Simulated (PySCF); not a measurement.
Run report: C$_{3}$H$_{7}$BrSi, geometry relaxation

- system: C$_{3}$H$_{7}$BrSi, SMILES Br[SiH]1CCC1
- method: PBE0-D3(BJ)/def2-SVP geometry optimisation, gas phase (PySCF 2.14.0)

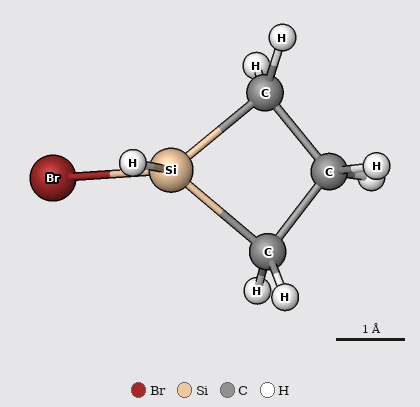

Fig. 1: The starting structure (ball-and-stick view, seen on its broad side).

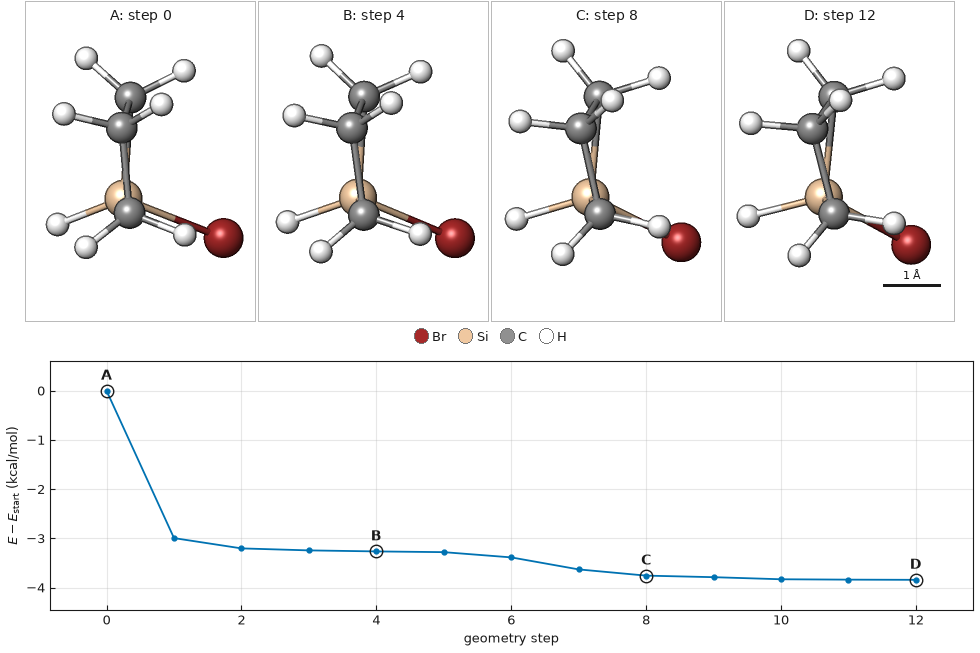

Fig. 2: Frames of the relaxation (ball-and-stick view, seen at an oblique angle) above the curves, on which the letters mark them (steps are counted from 0).

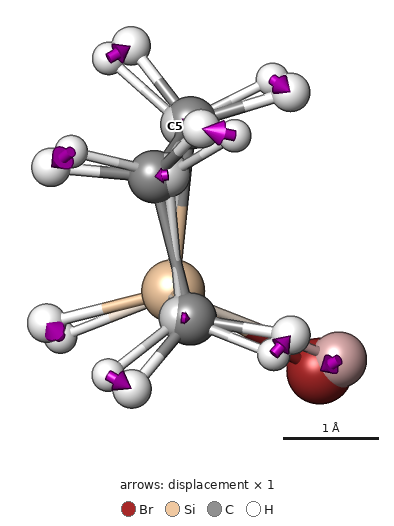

Fig. 3: Start (faint) and end (solid) with the displacements as pink arrows, at true length (ball-and-stick view, seen at an oblique angle). The two geometries are laid on each other by the best rigid fit. The energy falls by 3.84 kcal/mol in 12 geometry steps. The largest force component goes from 1.4 to 0.019 eV/Å. The largest moves after the best rigid fit, 0.38 Å, are those of H9 and H10. Largest moves by element: H 0.38 Å, Br 0.27 Å, C 0.15 Å, Si 0.06 Å. Among the contacts that change: C4–C5 1.518 → 1.556 Å, Si2–H6 1.455 → 1.492 Å, Si2–C3 1.920 → 1.883 Å, C3–C4 1.521 → 1.555 Å. Among the angles that change: C5–Si2–H6 121.4° → 115.3°, Si2–C3–H7 116.5° → 121.9°, C3–Si2–H6 120.7° → 115.7°. (Atoms are counted from 1 in the order of the input.)

The input that produced these results follows, with the program's output.

**The input**
```
{"job": {"xc": "PBE0", "basis": "def2-SVP", "d3": "d3bj", "grid": 1, "shake": 0.01, "kind": "geom"}, "charge": 0, "multiplicity": 1}
Br     3.011420     0.903840    -0.283840
Si     1.063830     0.345120     0.674930
C     -0.519410     1.083810    -0.120790
C     -1.008660    -0.332120    -0.382540
C      0.207100    -1.186680    -0.071690
H      1.299380     0.458910     2.106440
H     -1.137400     1.692110     0.515040
H     -0.308290     1.646140    -1.038180
H     -1.406820    -0.465600    -1.377140
H     -1.857440    -0.576330     0.315150
H      0.673860    -1.575900    -0.951220
H      0.022110    -2.021580     0.604810
```

The first line tells a small driver script what to run in PySCF; the rest is the geometry in Å.

Run as:
```bash
OMP_NUM_THREADS=1 python <driver script> task.json out
```

**Log**
```
step   0  E = -2981.16961371  max force = 0.027531
step   1  E = -2981.17438570  max force = 0.005951
step   2  E = -2981.17471890  max force = 0.002096
step   3  E = -2981.17478364  max force = 0.001144
step   4  E = -2981.17481699  max force = 0.002398
step   5  E = -2981.17484064  max force = 0.006126
step   6  E = -2981.17501024  max force = 0.005065
step   7  E = -2981.17539943  max force = 0.000652
step   8  E = -2981.17560091  max force = 0.001114
step   9  E = -2981.17565125  max force = 0.001017
step  10  E = -2981.17571884  max force = 0.000803
step  11  E = -2981.17573113  max force = 0.000627
step  12  E = -2981.17573711  max force = 0.000364
optimisation converged
```

**Trajectory as extended XYZ (Å, eV, eV/Å), 9 of the 13 frames kept, from step=0 to step=12**
```
12
Properties=species:S:1:pos:R:3:forces:R:3 step=0 energy=-81121.75715
Br    3.0114    0.9038   -0.2838   -0.0233   0.0130   0.0264
Si    1.0638    0.3451    0.6749   -0.5073  -0.1041  -1.4157
C    -0.5194    1.0838   -0.1208    1.0925   0.3697   0.0269
C    -1.0087   -0.3321   -0.3825   -1.3174  -0.1623   1.1140
C     0.2071   -1.1867   -0.0717    0.2996  -0.0261   1.0823
H     1.2994    0.4589    2.1064   -0.0099  -0.0056   0.7000
H    -1.1374    1.6921    0.5150   -0.5887   0.5413   0.4432
H    -0.3083    1.6461   -1.0382    0.0886   0.1116  -0.0839
H    -1.4068   -0.4656   -1.3771   -0.2087  -0.1509  -0.7459
H    -1.8574   -0.5763    0.3151    0.5378   0.1109  -0.4390
H     0.6739   -1.5759   -0.9512    0.6801  -0.3636  -0.8803
H     0.0221   -2.0216    0.6048   -0.0432  -0.3339   0.1721
12
Properties=species:S:1:pos:R:3:forces:R:3 step=2 energy=-81121.89607
Br    2.5857    0.8792   -0.7817    0.0408  -0.0127  -0.0197
Si    0.6980    0.3109    0.2675   -0.1078  -0.0227   0.0625
C    -0.9053    1.0672   -0.3802    0.0263   0.0382  -0.0099
C    -1.4460   -0.3857   -0.5413   -0.0062  -0.0005   0.0019
C    -0.1711   -1.2548   -0.3258    0.0635  -0.0319  -0.0415
H     0.9681    0.4291    1.7317    0.0100   0.0102  -0.0162
H    -1.4880    1.7187    0.2872    0.0124   0.0100  -0.0052
H    -0.7776    1.5903   -1.3402    0.0007  -0.0295  -0.0028
H    -1.9229   -0.5584   -1.5189   -0.0198  -0.0061   0.0240
H    -2.2008   -0.6083    0.2283    0.0002   0.0099  -0.0048
H     0.2509   -1.6494   -1.2635   -0.0345   0.0394   0.0039
H    -0.2830   -2.0948    0.3744    0.0145  -0.0042   0.0077
12
Properties=species:S:1:pos:R:3:forces:R:3 step=3 energy=-81121.89783
Br    2.5933    0.8492   -0.7846    0.0039  -0.0123   0.0016
Si    0.6959    0.3055    0.2682    0.0283   0.0019  -0.0420
C    -0.8986    1.0707   -0.3845   -0.0047   0.0096   0.0000
C    -1.4508   -0.3806   -0.5307    0.0044   0.0035   0.0176
C    -0.1756   -1.2547   -0.3293   -0.0197  -0.0162   0.0588
H     0.9731    0.4293    1.7296   -0.0127  -0.0007   0.0005
H    -1.4707    1.7340    0.2794   -0.0171   0.0185  -0.0051
H    -0.7718    1.5807   -1.3517    0.0181  -0.0211   0.0073
H    -1.9401   -0.5557   -1.5006   -0.0273  -0.0043  -0.0103
H    -2.2006   -0.5957    0.2462    0.0232   0.0119   0.0137
H     0.2331   -1.6417   -1.2740    0.0124   0.0205  -0.0235
H    -0.2793   -2.0971    0.3697   -0.0088  -0.0113  -0.0186
12
Properties=species:S:1:pos:R:3:forces:R:3 step=4 energy=-81121.89874
Br    2.6054    0.8021   -0.7966   -0.0274  -0.0076   0.0159
Si    0.6986    0.2958    0.2630    0.1233   0.0175  -0.1020
C    -0.8865    1.0765   -0.3906   -0.0283  -0.0154   0.0177
C    -1.4580   -0.3703   -0.5135    0.0050   0.0037   0.0045
C    -0.1866   -1.2557   -0.3314   -0.0777   0.0031   0.1176
H     0.9830    0.4265    1.7218   -0.0259  -0.0095   0.0114
H    -1.4447    1.7572    0.2672   -0.0251   0.0211  -0.0117
H    -0.7591    1.5679   -1.3671    0.0269  -0.0124   0.0084
H    -1.9680   -0.5480   -1.4720   -0.0284  -0.0030  -0.0176
H    -2.1965   -0.5715    0.2780    0.0404   0.0149   0.0243
H     0.2059   -1.6347   -1.2853    0.0376   0.0059  -0.0326
H    -0.2857   -2.1018    0.3640   -0.0203  -0.0184  -0.0360
12
Properties=species:S:1:pos:R:3:forces:R:3 step=6 energy=-81121.90400
Br    2.6475    0.6056   -0.8700   -0.0700   0.0388   0.0444
Si    0.7241    0.2466    0.2240    0.2604   0.0158  -0.1823
C    -0.8251    1.0971   -0.4216   -0.0762  -0.0693   0.0673
C    -1.4867   -0.3172   -0.4309    0.0073   0.0033  -0.0512
C    -0.2489   -1.2628   -0.3323   -0.1586   0.0685   0.1874
H     1.0356    0.4012    1.6738   -0.0442  -0.0302   0.0278
H    -1.3173    1.8562    0.2020   -0.0243   0.0240  -0.0296
H    -0.6978    1.5029   -1.4360    0.0352   0.0049  -0.0025
H    -2.0999   -0.5007   -1.3265   -0.0220  -0.0037  -0.0106
H    -2.1538   -0.4453    0.4357    0.0597   0.0109   0.0404
H     0.0744   -1.6135   -1.3218    0.0634  -0.0347  -0.0351
H    -0.3442   -2.1261    0.3413   -0.0308  -0.0283  -0.0559
12
Properties=species:S:1:pos:R:3:forces:R:3 step=8 energy=-81121.92007
Br    2.6727    0.4775   -0.9744    0.0312   0.0168  -0.0009
Si    0.7683    0.1895    0.1512   -0.0312   0.0042   0.0097
C    -0.7609    1.1016   -0.4669   -0.0129  -0.0110   0.0402
C    -1.5076   -0.2566   -0.3241    0.0127   0.0096  -0.0154
C    -0.3266   -1.2693   -0.3241    0.0152   0.0204  -0.0573
H     1.0933    0.3447    1.5994   -0.0068  -0.0107  -0.0024
H    -1.1768    1.9490    0.0956    0.0077   0.0089  -0.0178
H    -0.6453    1.4008   -1.5202   -0.0042  -0.0156  -0.0094
H    -2.2565   -0.4417   -1.1115   -0.0022  -0.0014   0.0164
H    -2.0386   -0.2942    0.6398   -0.0070  -0.0086   0.0088
H    -0.0825   -1.6035   -1.3456   -0.0212  -0.0103   0.0137
H    -0.4315   -2.1539    0.3184    0.0186  -0.0022   0.0145
12
Properties=species:S:1:pos:R:3:forces:R:3 step=9 energy=-81121.92144
Br    2.6781    0.4720   -0.9853    0.0164   0.0090   0.0054
Si    0.7724    0.1853    0.1400   -0.0289   0.0048  -0.0027
C    -0.7567    1.1004   -0.4740   -0.0062   0.0053   0.0346
C    -1.5087   -0.2509   -0.3063    0.0072   0.0055  -0.0013
C    -0.3330   -1.2686   -0.3270    0.0245  -0.0028  -0.0523
H     1.0971    0.3373    1.5884   -0.0057  -0.0063  -0.0017
H    -1.1626    1.9599    0.0771    0.0049   0.0072  -0.0127
H    -0.6470    1.3812   -1.5332   -0.0047  -0.0165  -0.0066
H    -2.2786   -0.4371   -1.0728   -0.0003   0.0005   0.0103
H    -2.0154   -0.2792    0.6714   -0.0056  -0.0093   0.0012
H    -0.1052   -1.5996   -1.3533   -0.0201  -0.0025   0.0101
H    -0.4324   -2.1564    0.3123    0.0185   0.0052   0.0158
12
Properties=species:S:1:pos:R:3:forces:R:3 step=10 energy=-81121.92328
Br    2.6860    0.4916   -0.9983   -0.0124  -0.0071   0.0105
Si    0.7764    0.1876    0.1185   -0.0008   0.0077  -0.0326
C    -0.7601    1.0965   -0.4842    0.0084   0.0311   0.0162
C    -1.5073   -0.2497   -0.2737   -0.0133  -0.0064   0.0218
C    -0.3331   -1.2664   -0.3380    0.0286  -0.0413  -0.0143
H     1.0963    0.3285    1.5687   -0.0060   0.0039   0.0027
H    -1.1547    1.9740    0.0461   -0.0045  -0.0019  -0.0008
H    -0.6656    1.3440   -1.5535   -0.0030  -0.0117   0.0005
H    -2.3129   -0.4419   -1.0008    0.0017   0.0031  -0.0052
H    -1.9689   -0.2701    0.7269    0.0006  -0.0067  -0.0058
H    -0.1382   -1.5912   -1.3726   -0.0062   0.0139  -0.0030
H    -0.4101   -2.1590    0.2983    0.0070   0.0154   0.0099
12
Properties=species:S:1:pos:R:3:forces:R:3 step=12 energy=-81121.92378
Br    2.6807    0.5390   -1.0075   -0.0044  -0.0034  -0.0034
Si    0.7746    0.2068    0.1047    0.0102   0.0012  -0.0058
C    -0.7805    1.0928   -0.4807    0.0061   0.0042  -0.0125
C    -1.5024   -0.2662   -0.2593   -0.0083  -0.0083   0.0084
C    -0.3121   -1.2640   -0.3483   -0.0023  -0.0051   0.0187
H     1.0900    0.3423    1.5566   -0.0008   0.0064  -0.0009
H    -1.1841    1.9679    0.0464   -0.0039  -0.0042   0.0070
H    -0.7012    1.3311   -1.5534   -0.0049   0.0039   0.0021
H    -2.3167   -0.4685   -0.9738    0.0009  -0.0011  -0.0032
H    -1.9472   -0.2984    0.7484    0.0039   0.0015   0.0009
H    -0.1320   -1.5829   -1.3869    0.0060   0.0067  -0.0058
H    -0.3614   -2.1557    0.2915   -0.0026  -0.0018  -0.0054
```

**Summary**

| quantity | value |
| --- | --- |
| outcome | converged |
| total energy | −2981.175737 hartree |
| dipole moment | 1.90 D |
| point group | Cs |
| hardware | 1 CPU thread, shared host |
| wall time | 87 s |
| peak memory | 0.54 GiB |

Hardware: one thread of Arm Neoverse V2. The machine was shared with other jobs.
